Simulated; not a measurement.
**Mg5Cd: one candidate structure**

Aim: relax Mg5Cd from this start, Be5Au type (F-43m, No. 216), and see where it ends.

Computed with an electronic-structure code (DFT PBE, scalar-relativistic, plane waves, PAW, unless a step's input says otherwise).

1 further run of the same task is left out (it didn't finish).

### 1 The starting structure

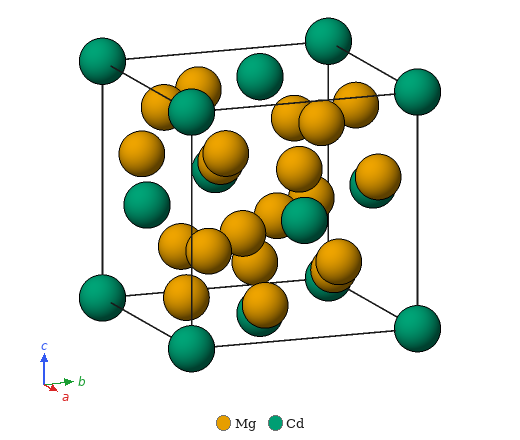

The starting structure, seen slightly off an axis (magnesium amber, cadmium teal). Atoms on the faces are drawn again on the opposite ones. The cell drawn here is the conventional one.

Structure file:

```xyz
6
Lattice="0.0000 4.0164 4.0164 4.0164 0.0000 4.0164 4.0164 4.0164 0.0000" Properties=species:S:1:pos:R:3 pbc="T T T"
Mg    5.0205    3.0123    5.0205
Mg    5.0205    5.0205    3.0123
Mg    3.0123    3.0123    3.0123
Mg    3.0123    5.0205    5.0205
Mg    6.0246    6.0246    6.0246
Cd    0.0000    0.0000    0.0000
```

### 2 A first look at the start

File input.yaml:

```yaml
crystal:
  lattice:
    - [0.0, 4.0164148521, 4.0164148521]
    - [4.0164148521, 0.0, 4.0164148521]
    - [4.0164148521, 4.0164148521, 0.0]
  atoms:
    - { symbol: Mg, position: [0.375, 0.875, 0.375] }
    - { symbol: Mg, position: [0.375, 0.375, 0.875] }
    - { symbol: Mg, position: [0.375, 0.375, 0.375] }
    - { symbol: Mg, position: [0.875, 0.375, 0.375] }
    - { symbol: Mg, position: [0.75, 0.75, 0.75] }
    - { symbol: Cd, position: [0.0, 0.0, 0.0] }
basis:
  ecutwfc: 420
kpoints:
  mp_grid: { grid: [4, 4, 4] }
hamiltonian:
  xc: pbe
scf:
  occupations: { method: gaussian, width: 0.1 }
  lower_state_search: "off"
output:
  forces: true
  stress: true
  eigenvalues: true
```

The run is started by

```sh
$ dft run input.yaml --threads 1 --pin off --max-ram 2560MiB --backend cpu --events-out ev --progress --plain --runs-dir out
```

Output (excerpt; [...] marks lines left out):

```text
Warning: RAYON_NUM_THREADS=1 ignored (pool sized by the plan → 1); use --threads N
[...]
Pseudopotentials: kind: paw
Pseudopotential: Mg, paw, valence charge 10, recommended cutoff 420 eV (normal), Mg.paw
Pseudopotential: Cd, paw, valence charge 20, recommended cutoff 420 eV (normal), Cd.paw
Functional definition: PBE
[...]
Crystal: 6 atoms, lattice volume = 129.582 Å³
Basis set: ecut = 420 eV, 2637 PW (Γ), exchange–correlation on 80×80×80 points (8 copies of the dense FFT grid, shifted against one another)
Bands: 42, of which v1, the nominal top of the filled ones, is band 35 counted from 1 (34 counted from 0)
Symmetry: 24 space group operations
Space group: F-43m (ITA 216), of the structure as read, at distance tolerance 5.1e-5 Å
k-points: 8 of 64 (time reversal used)
[...]
SCF iter   1: F=—  HF=-17872.806202 eV  |F-HF|=—  |Δ(HF+E_count)|=         —  Δρ=2.24e-3  dr2=1.31e-2  ethr=1.77e-3  ⟨swp⟩=8.9  Hψ=1381  notcnv=0  defer=1
[...]
SCF iter   6: F=-17872.802697 eV  HF=-17872.802697 eV  |F-HF|=2.16e-8  |Δ(HF+E_count)|=   4.16e-7  Δρ=4.37e-6  dr2=4.09e-8  ethr=1.43e-10  ⟨swp⟩=6.4  Hψ=1612  notcnv=0
[...]
SCF converged after 6 iterations
Free energy (F): -17872.802697 eV
[...]
E sigma→0 (E₀):  -17872.796531 eV
Entropy (-TS):   -0.012332 eV (-2.055 meV/atom)
Fermi energy:    7.659271 eV
[...]
--- Forces (eV/Å), atoms counted from 1 ---
  atom   1  Mg     0.01622630    -0.01622630     0.01622630
  atom   2  Mg     0.01622630     0.01622630    -0.01622630
  atom   3  Mg    -0.01622630    -0.01622630    -0.01622630
  atom   4  Mg    -0.01622630     0.01622630     0.01622630
  atom   5  Mg     0.00000000    -0.00000000    -0.00000000
  atom   6  Cd    -0.00000000     0.00000000    -0.00000000
[...]
--- Stress (GPa, compression-positive) ---
        3.428517      -0.000000      -0.000000
        0.000000       3.428517       0.000000
       -0.000000       0.000000       3.428517
  P = ⅓ Tr σ = 3.4285 GPa (34.285 kbar)
--- Band table (eV; the first three rows and the last of 8) ---
[...]
```

Wall time 4.5 s (1 thread of Arm Neoverse V1, shared host); peak memory 0.32 GiB.

Read-out: pressure 3.4 GPa, largest force 0.03 eV/Å, gap on this mesh none (metal). By this gap the next run takes a mesh of 8×8×8.

### 3 The relaxation

input.yaml, as its differences from that of step 2:

```diff
@@ -15,3 +15,3 @@
 kpoints:
-  mp_grid: { grid: [4, 4, 4] }
+  mp_grid: { grid: [8, 8, 8] }
 hamiltonian:
@@ -20,3 +20,2 @@
   occupations: { method: gaussian, width: 0.1 }
-  lower_state_search: "off"
 output:
@@ -25 +24,6 @@
   eigenvalues: true
+relax:
+  adjacent_minimum: "off"
+  f_tol: 0.01
+  max_steps: 80
+  cell: { stress_tol: 0.05 }
```

The run is started by

```sh
$ dft run input.yaml --threads 1 --pin off --max-ram 2560MiB --backend cpu --events-out ev --progress --plain --runs-dir out
```

Output:

```text
Warning: RAYON_NUM_THREADS=1 ignored (pool sized by the plan → 1); use --threads N
Engine: dft, aarch64-unknown-linux-gnu
Pseudopotentials: kind: paw
Pseudopotential: Mg, paw, valence charge 10, recommended cutoff 420 eV (normal), Mg.paw
Pseudopotential: Cd, paw, valence charge 20, recommended cutoff 420 eV (normal), Cd.paw
Functional definition: PBE
  parameter kappa = 0.804
  parameter beta = 0.06672455060314922
  exchange = pbe_x(kappa = kappa, mu = beta*pi^2/3)
  correlation = pbe_c(beta = beta)
Crystal: 6 atoms, lattice volume = 129.582 Å³
Basis set: ecut = 420 eV, 2637 PW (Γ), exchange–correlation on 80×80×80 points (8 copies of the dense FFT grid, shifted against one another)
Bands: 42, of which v1, the nominal top of the filled ones, is band 35 counted from 1 (34 counted from 0)
Symmetry: 24 space group operations
Space group: F-43m (ITA 216), of the structure as read, at distance tolerance 5.1e-5 Å
k-points: 29 of 512 (time reversal used)
Non-local potential: Mg, projectors of the file, l = 0: 3, l = 1: 2, l = 2: 1
Non-local potential: Cd, projectors of the file, l = 0: 3, l = 1: 2, l = 2: 2, l = 3: 1
PAW form: soft (Blöchl's): semilocal exchange-correlation on the pseudo side does not see the compensation charge
PAW one-centre angular grid: Mg, 110 points (default); XC on 64 Gauss nodes
PAW one-centre angular grid: Cd, 590 points (default); XC on 64 Gauss nodes
Initial density: superposition of atomic densities (neutral atoms: chi_scale 0, normalization atom), corrected by the library's trained network
Initial wavefunctions: pseudopotential atomic-orbital guess
Functional: x = pbe(κ = 0.804, μ = 0.2195149727645171), c = pbe(β = 0.06672455060314922)
SCF iter   1: F=—  HF=-17872.895158 eV  |F-HF|=—  |Δ(HF+E_count)|=         —  Δρ=1.77e-3  dr2=9.39e-3  ethr=1.77e-3  ⟨swp⟩=9.0  Hψ=5038  notcnv=0  defer=1
preconditioner: auto → Kerker (q_TF=auto, 2.462 Å⁻¹)  [metal: Δε(μ)=0.090 eV  Ē_g=8.169 eV  σ=0.100 eV  W_gap=0.47  n_scr=26 (ndim 8)  ℏωp=15.3 eV  f_vac=0.000  D(μ)=1.55/eV (n_scr^D=8)]
SCF iter   2: F=—  HF=-17872.894070 eV  |F-HF|=—  |Δ(HF+E_count)|=   1.09e-3  Δρ=1.17e-3  dr2=4.95e-3  ethr=1.34e-5  ⟨swp⟩=1.6  Hψ=1483  notcnv=0  defer=1
SCF iter   3: F=—  HF=-17872.892665 eV  |F-HF|=—  |Δ(HF+E_count)|=   1.41e-3  Δρ=2.88e-4  dr2=1.53e-4  ethr=7.07e-6  ⟨swp⟩=2.0  Hψ=1337  notcnv=0  defer=1
SCF iter   4: F=—  HF=-17872.892609 eV  |F-HF|=—  |Δ(HF+E_count)|=   5.66e-5  Δρ=9.52e-5  dr2=1.76e-5  ethr=2.19e-7  ⟨swp⟩=2.0  Hψ=2017  notcnv=0  defer=1
SCF iter   5: F=—  HF=-17872.892648 eV  |F-HF|=—  |Δ(HF+E_count)|=   3.94e-5  Δρ=2.84e-5  dr2=2.44e-6  ethr=2.51e-8  ⟨swp⟩=2.0  Hψ=1497  notcnv=0  defer=1
SCF iter   6: F=-17872.892647 eV  HF=-17872.892647 eV  |F-HF|=6.47e-8  |Δ(HF+E_count)|=   8.98e-7  Δρ=7.41e-6  dr2=6.79e-8  ethr=1.43e-10  ⟨swp⟩=7.4  Hψ=5878  notcnv=0
SCF 1 converged in 6 iterations: F = -17872.892647 eV  dr2 = 6.79e-8
relax step   1: F+E_penalty+E_count = -17872.89264720 eV  Δ(F+E_penalty+E_count) = +0.000e0 eV  max|allowed force component| = 1.169e-3 eV/Å  Δτ_max = 0.0000 Å  P = +3.519 GPa  Ω = 129.582 Å³  (6 SCF iters, dr2 threshold 1.00e-7 eV, accepted)
Crystal: 6 atoms, lattice volume = 139.673 Å³
Basis set: ecut = 420 eV, 2733 PW (Γ), exchange–correlation on 80×80×80 points (8 copies of the dense FFT grid, shifted against one another)
Initial density: handed on by an earlier stage of this run
Initial wavefunctions: those handed on with the density
iter 1 solved again at ethr=6.95e-5 eV; its pass at ethr=3.10e-3 eV (dr2=4.86e-2 eV) is discarded
SCF iter   1: F=—  HF=-17873.027533 eV  |F-HF|=—  |Δ(HF+E_count)|=         —  Δρ=3.55e-3  dr2=5.05e-2  ethr=6.95e-5  ⟨swp⟩=1.0  Hψ=5601  notcnv=0
preconditioner: auto → Resta (q_TF=auto, 2.432 Å⁻¹)  ε∞=4.3  [insulator: Δε(μ)=0.098 eV  Ē_g=8.063 eV  σ=0.100 eV  W_gap=0.51  n_scr=26 (ndim 8)  ℏωp=14.7 eV  f_vac=0.000  D(μ)=1.60/eV (n_scr^D=8)  ε∞_Penn≈4.3]
SCF iter   2: F=—  HF=-17873.012790 eV  |F-HF|=—  |Δ(HF+E_count)|=   1.47e-2  Δρ=1.35e-3  dr2=7.50e-3  ethr=6.95e-5  ⟨swp⟩=2.0  Hψ=1542  notcnv=0
SCF iter   3: F=—  HF=-17873.010090 eV  |F-HF|=—  |Δ(HF+E_count)|=   2.70e-3  Δρ=3.45e-4  dr2=4.36e-4  ethr=1.07e-5  ⟨swp⟩=2.0  Hψ=1432  notcnv=0
SCF iter   4: F=—  HF=-17873.009989 eV  |F-HF|=—  |Δ(HF+E_count)|=   1.02e-4  Δρ=9.47e-5  dr2=1.03e-5  ethr=6.23e-7  ⟨swp⟩=2.0  Hψ=1534  notcnv=0
SCF iter   5: F=-17873.009990 eV  HF=-17873.009990 eV  |F-HF|=9.86e-8  |Δ(HF+E_count)|=   1.67e-6  Δρ=1.87e-5  dr2=4.98e-7  ethr=8.57e-10  ⟨swp⟩=6.0  Hψ=5907  notcnv=0
SCF 2 converged in 5 iterations: F = -17873.009990 eV  dr2 = 4.98e-7
relax step   2: F+E_penalty+E_count = -17873.00999026 eV  Δ(F+E_penalty+E_count) = -1.173e-1 eV  max|allowed force component| = 3.825e-3 eV/Å  Δτ_max = 0.0002 Å  P = +0.425 GPa  Ω = 139.673 Å³  energy of the carried Pulay correction = -8.733e-4 eV  (5 SCF iters, dr2 threshold 6.00e-7 eV, accepted)
Crystal: 6 atoms, lattice volume = 141.186 Å³
iter 1 solved again at ethr=1.23e-6 eV; its pass at ethr=3.10e-3 eV (dr2=8.61e-4 eV) is discarded
SCF iter   1: F=—  HF=-17873.012414 eV  |F-HF|=—  |Δ(HF+E_count)|=         —  Δρ=4.87e-4  dr2=9.20e-4  ethr=1.23e-6  ⟨swp⟩=2.0  Hψ=5378  notcnv=0
preconditioner: auto → Resta (q_TF=auto, 2.427 Å⁻¹)  ε∞=4.4  [insulator: Δε(μ)=0.114 eV  Ē_g=7.900 eV  σ=0.100 eV  W_gap=0.57  n_scr=26 (ndim 8)  ℏωp=14.7 eV  f_vac=0.000  D(μ)=1.57/eV (n_scr^D=8)  ε∞_Penn≈4.4]
SCF iter   2: F=—  HF=-17873.012157 eV  |F-HF|=—  |Δ(HF+E_count)|=   2.58e-4  Δρ=1.87e-4  dr2=1.40e-4  ethr=1.23e-6  ⟨swp⟩=2.0  Hψ=1536  notcnv=0
SCF iter   3: F=—  HF=-17873.012111 eV  |F-HF|=—  |Δ(HF+E_count)|=   4.58e-5  Δρ=5.07e-5  dr2=8.85e-6  ethr=1.99e-7  ⟨swp⟩=2.0  Hψ=1378  notcnv=0
SCF iter   4: F=-17873.012109 eV  HF=-17873.012109 eV  |F-HF|=9.76e-9  |Δ(HF+E_count)|=   2.21e-6  Δρ=1.40e-5  dr2=2.45e-7  ethr=6.46e-10  ⟨swp⟩=4.3  Hψ=5006  notcnv=0
SCF 3 converged in 4 iterations: F = -17873.012109 eV  dr2 = 2.45e-7
relax step   3: F+E_penalty+E_count = -17873.01210880 eV  Δ(F+E_penalty+E_count) = -2.119e-3 eV  max|allowed force component| = 3.299e-3 eV/Å  Δτ_max = 0.0010 Å  P = +0.053 GPa  Ω = 141.186 Å³  energy of the carried Pulay correction = -9.987e-4 eV  (4 SCF iters, dr2 threshold 4.52e-7 eV, accepted)
Crystal: 6 atoms, lattice volume = 141.412 Å³
iter 1 solved again at ethr=4.14e-8 eV; its pass at ethr=3.10e-3 eV (dr2=2.90e-5 eV) is discarded
SCF iter   1: F=—  HF=-17873.012127 eV  |F-HF|=—  |Δ(HF+E_count)|=         —  Δρ=7.80e-5  dr2=3.02e-5  ethr=4.14e-8  ⟨swp⟩=2.3  Hψ=5409  notcnv=0
preconditioner: auto → Resta (q_TF=auto, 2.427 Å⁻¹)  ε∞=4.5  [insulator: Δε(μ)=0.118 eV  Ē_g=7.878 eV  σ=0.100 eV  W_gap=0.59  n_scr=26 (ndim 8)  ℏωp=14.6 eV  f_vac=0.000  D(μ)=1.56/eV (n_scr^D=8)  ε∞_Penn≈4.5]
SCF iter   2: F=—  HF=-17873.012164 eV  |F-HF|=—  |Δ(HF+E_count)|=   3.67e-5  Δρ=3.54e-5  dr2=5.19e-6  ethr=4.14e-8  ⟨swp⟩=2.0  Hψ=1534  notcnv=0
SCF iter   3: F=—  HF=-17873.012125 eV  |F-HF|=—  |Δ(HF+E_count)|=   3.90e-5  Δρ=8.58e-6  dr2=1.97e-7  ethr=7.41e-9  ⟨swp⟩=2.0  Hψ=1375  notcnv=0
SCF iter   4: F=—  HF=-17873.012125 eV  |F-HF|=—  |Δ(HF+E_count)|=   3.59e-8  Δρ=3.46e-6  dr2=1.49e-8  ethr=2.82e-10  ⟨swp⟩=2.0  Hψ=1559  notcnv=0
SCF iter   5: F=-17873.012125 eV  HF=-17873.012125 eV  |F-HF|=4.04e-10  |Δ(HF+E_count)|=   2.43e-9  Δρ=7.86e-7  dr2=7.47e-10  ethr=9.93e-12  ⟨swp⟩=4.0  Hψ=3567  notcnv=0
SCF 4 converged in 5 iterations: F = -17873.012125 eV  dr2 = 7.47e-10
relax step   4: F+E_penalty+E_count = -17873.01212453 eV  Δ(F+E_penalty+E_count) = -1.573e-5 eV  max|allowed force component| = 3.854e-3 eV/Å  Δτ_max = 0.0009 Å  P = -0.002 GPa  Ω = 141.412 Å³  energy of the carried Pulay correction = -1.017e-3 eV  (5 SCF iters, dr2 threshold 6.95e-9 eV, accepted)
Initial wavefunctions: pseudopotential atomic-orbital guess (no wavefunctions were taken with the density)
iter 1 solved again at ethr=2.59e-8 eV; its pass at ethr=3.10e-3 eV (dr2=1.81e-5 eV) is discarded
SCF iter   1: F=—  HF=-17873.012960 eV  |F-HF|=—  |Δ(HF+E_count)|=         —  Δρ=1.18e-4  dr2=2.19e-6  ethr=2.59e-8  ⟨swp⟩=3.8  Hψ=7959  notcnv=0
preconditioner: auto → Resta (q_TF=auto, 2.427 Å⁻¹)  ε∞=4.5  [insulator: Δε(μ)=0.118 eV  Ē_g=7.875 eV  σ=0.100 eV  W_gap=0.59  n_scr=26 (ndim 8)  ℏωp=14.6 eV  f_vac=0.000  D(μ)=1.56/eV (n_scr^D=8)  ε∞_Penn≈4.5]
SCF iter   2: F=—  HF=-17873.012987 eV  |F-HF|=—  |Δ(HF+E_count)|=   2.67e-5  Δρ=5.69e-5  dr2=5.59e-7  ethr=3.12e-9  ⟨swp⟩=2.0  Hψ=2133  notcnv=0
SCF iter   3: F=—  HF=-17873.012996 eV  |F-HF|=—  |Δ(HF+E_count)|=   9.69e-6  Δρ=1.44e-5  dr2=3.20e-8  ethr=7.99e-10  ⟨swp⟩=2.0  Hψ=1534  notcnv=0
SCF iter   4: F=—  HF=-17873.012997 eV  |F-HF|=—  |Δ(HF+E_count)|=   5.32e-7  Δρ=9.97e-7  dr2=4.31e-10  ethr=4.57e-11  ⟨swp⟩=2.0  Hψ=2236  notcnv=0
SCF iter   5: F=-17873.012997 eV  HF=-17873.012997 eV  |F-HF|=3.64e-12  |Δ(HF+E_count)|=  6.40e-10  Δρ=8.94e-8  dr2=7.86e-12  ethr=1.00e-12  ⟨swp⟩=5.3  Hψ=4032  notcnv=0
SCF 5 converged in 5 iterations: F = -17873.012997 eV  dr2 = 7.86e-12
relax step   5: F+E_penalty+E_count = -17873.01299697 eV  Δ(F+E_penalty+E_count) = -8.724e-4 eV  max|allowed force component| = 3.853e-3 eV/Å  Δτ_max = 0.0000 Å  P = -0.005 GPa  Ω = 141.412 Å³  stress off target by 4.84e-3 GPa  SCF on the basis re-selected at this cell (its energy is not comparable with the rows above)  (5 SCF iters)
basis re-selected at this cell: Δ(F+E_penalty+E_count) = -8.724e-4 eV, ΔP = -0.003 GPa vs the last step (what re-selecting the basis moved, of the pressure what is left beyond the Pulay correction that the steps carried, after the strain that the cell walked since its last selection, with what the two solves' SCF thresholds leave and, on support functions, any second-order correction that the steps lacked; it is no measure of the basis error at this ecutwfc). This SCF's stress stands 4.84e-3 GPa from its target on what of the cell is left free (relax.cell.stress_tol is 5.00e-2 GPa) and its largest allowed force component is 3.85e-3 eV/Å (relax.f_tol is 1.00e-2 eV/Å): within both
SCF converged after 5 iterations
Free energy (F): -17873.012997 eV
Harris-Foulkes:  -17873.012997 eV  (|F-HF|=3.64e-12)
Internal energy: -17873.005211 eV  (E = F + TS)
E sigma→0 (E₀):  -17873.009104 eV
Entropy (-TS):   -0.007786 eV (-1.298 meV/atom)
Fermi energy:    6.648924 eV
--- Per-component energies (eV) ---
  E_band       = -2283.366878
  E_kinetic    = 878.247259
  E_local      = -11764.432660  (includes V_loc(G=0)·N_el)
  E_nonlocal   = 510.615822
  E_hartree    = 4588.090312
  E_xc         = -318.658047
  E_vxc        = -404.682982  (∫ρ·V_xc dr)
  E_paw        = -5544.475459  (= ΣΔE_a)
  E_vpaw       = -679.294888  (= ΣTr[D̂ρ^β])
  E_aug_tail   = -0.000004  (compensation charges beyond the density's cutoff)
  E_ewald      = -6222.392435
  E_smearing   = -0.007786  (= −TS)
  E_closure    = -0.000000  (closes the sum)
  Σ components = -17873.012997   (vs F -17873.012997, Δ=0.00e0)
--- Forces (eV/Å), atoms counted from 1 ---
  atom   1  Mg    -0.00385251     0.00385251    -0.00385251
  atom   2  Mg    -0.00385251    -0.00385251     0.00385251
  atom   3  Mg     0.00385251     0.00385251     0.00385251
  atom   4  Mg     0.00385251    -0.00385251    -0.00385251
  atom   5  Mg    -0.00000000    -0.00000000     0.00000000
  atom   6  Cd    -0.00000000     0.00000000    -0.00000000
  max |Σ_I F_I| component: 3.45e-17 eV/Å
--- Stress (GPa, compression-positive) ---
       -0.004843      -0.000000      -0.000000
       -0.000000      -0.004843      -0.000000
       -0.000000       0.000000      -0.004843
  P = ⅓ Tr σ = -0.0048 GPa (-0.048 kbar)
--- Band table (eV; the first three rows and the last of 29) ---
  k-point 0: bands = ["-95.9176", "-69.6783", "-69.3299", "-69.3232", "-69.3232", "-69.3232", "-56.9640", "-56.9640", "-56.9640", "-36.4323", "-36.4323", "-36.4323", "-36.1136", "-36.0992", "-36.0992", "-36.0992", "-36.0943", "-36.0943", "-36.0708", "-36.0708", "-36.0708", "-36.0444", "-36.0444", "-36.0444", "-1.7833", "-1.7833", "-1.7833", "-1.7799", "-1.7799", "-0.3857", "5.1592", "5.9640", "6.1318", "6.1318", "6.1318", "6.8195", "6.8195", "6.8195", "8.3601", "8.4897", "8.4897", "8.4897"]
  k-point 1: bands = ["-95.9176", "-69.6783", "-69.3297", "-69.3234", "-69.3232", "-69.3232", "-56.9640", "-56.9640", "-56.9640", "-36.4323", "-36.4323", "-36.4323", "-36.1119", "-36.0987", "-36.0986", "-36.0986", "-36.0939", "-36.0939", "-36.0716", "-36.0716", "-36.0708", "-36.0467", "-36.0447", "-36.0447", "-1.7841", "-1.7826", "-1.7826", "-1.7795", "-1.7795", "-0.2807", "4.5690", "5.2744", "5.9317", "5.9317", "6.4641", "7.2072", "7.2072", "7.4522", "7.6359", "7.6359", "8.1921", "9.5382"]
  k-point 2: bands = ["-95.9176", "-69.6783", "-69.3292", "-69.3239", "-69.3232", "-69.3232", "-56.9640", "-56.9640", "-56.9640", "-36.4323", "-36.4323", "-36.4323", "-36.1082", "-36.0974", "-36.0974", "-36.0963", "-36.0920", "-36.0920", "-36.0740", "-36.0740", "-36.0708", "-36.0530", "-36.0454", "-36.0454", "-1.7863", "-1.7844", "-1.7844", "-1.7749", "-1.7749", "0.0345", "3.3511", "5.0185", "5.7314", "5.7314", "6.4012", "6.8650", "6.8650", "7.6399", "7.9970", "7.9970", "9.8452", "10.8953"]
  k-point 28: bands = ["-95.9176", "-69.6783", "-69.3266", "-69.3265", "-69.3232", "-69.3232", "-56.9640", "-56.9640", "-56.9640", "-36.4323", "-36.4323", "-36.4322", "-36.0938", "-36.0938", "-36.0937", "-36.0936", "-36.0835", "-36.0834", "-36.0804", "-36.0804", "-36.0725", "-36.0724", "-36.0492", "-36.0492", "-1.7951", "-1.7852", "-1.7789", "-1.7781", "-1.7631", "2.2594", "2.2836", "2.3095", "2.8598", "6.4241", "6.5209", "6.9183", "7.2821", "10.3448", "10.6641", "10.9164", "10.9711", "11.1325"]
--- Relaxed structure (4 steps of the walk, 4 accepted, 1 SCFs on fresh bases) ---
  F+E_penalty+E_count = -17873.01299697 eV   max|allowed force component| = 3.853e-3 eV/Å   (the final SCF, on the basis selected at the relaxed cell)
  cell:  # Å, volume = 141.4124 Å³
    - [-3.9743901856585595e-33, 4.135098235088192, 4.135098235088192]
    - [4.135098235088192, -2.2292252643918204e-33, 4.135098235088192]
    - [4.135098235088192, 4.135098235088192, 1.3375351586350927e-33]
  atoms:
    - { symbol: Mg, position: [0.3749903725210109, 0.8750288824369674, 0.37499037252101086] }
    - { symbol: Mg, position: [0.3749903725210109, 0.3749903725210109, 0.8750288824369674] }
    - { symbol: Mg, position: [0.3749903725210109, 0.3749903725210109, 0.3749903725210109] }
    - { symbol: Mg, position: [0.8750288824369674, 0.3749903725210109, 0.37499037252101086] }
    - { symbol: Mg, position: [0.75, 0.75, 0.75] }
    - { symbol: Cd, position: [5.623807821620716e-21, 7.87333095026964e-21, -4.499046257296728e-21] }
```

It took 75 s on 1 thread of Arm Neoverse V1, shared host; peak memory 0.42 GiB.

The steps of the relaxation:

```csv
step,E - E(step 1) (eV/cell),largest force component (eV/Å),pressure (GPa),volume (Å³)
1,0.0000,0.0012,3.52,129.58
2,-0.1173,0.0038,0.43,139.67
3,-0.1195,0.0033,0.05,141.19
4,-0.1195,0.0039,0.00,141.41
5,-0.1204,0.0039,0.00,141.41
```

Step 1 is the start. Step 5 repeats the geometry before it on a plane-wave basis chosen anew for that cell, so its energy need not be comparable with the rows above.

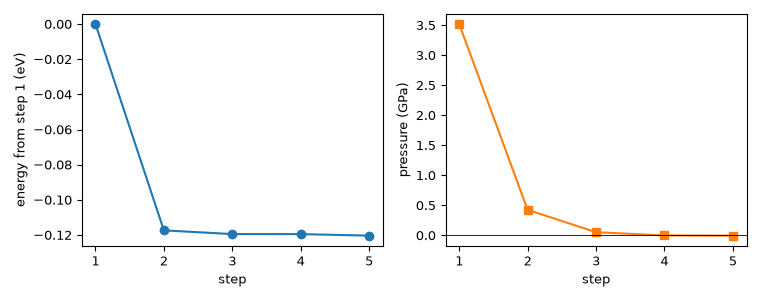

Energy and pressure along the relaxation.

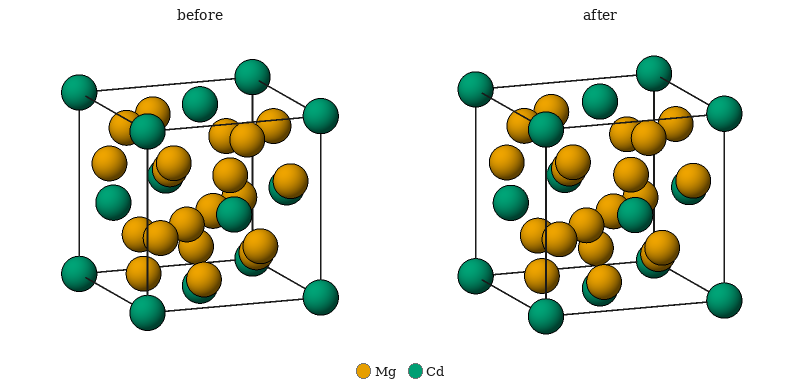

The structure before (left) and after (right) the relaxation, drawn at the same scale.

Lengths and angles in the start's conventional setting:

|  | before | after | change |
| --- | --- | --- | --- |
| a (Å) | 8.033 | 8.270 | +3.0 % |
| b (Å) | 8.033 | 8.270 | +3.0 % |
| c (Å) | 8.033 | 8.270 | +3.0 % |
| volume (Å³/atom) | 21.60 | 23.57 | +9.1 % |
| shortest distance (Å) | 2.840 | 2.924 | +2.9 % |
| space group (0.01 Å) | F-43m | F-43m | same |

The run keeps the 24 symmetry operations of the start, so it could not have lowered the symmetry.

(Part 1 of 2 ends here.)
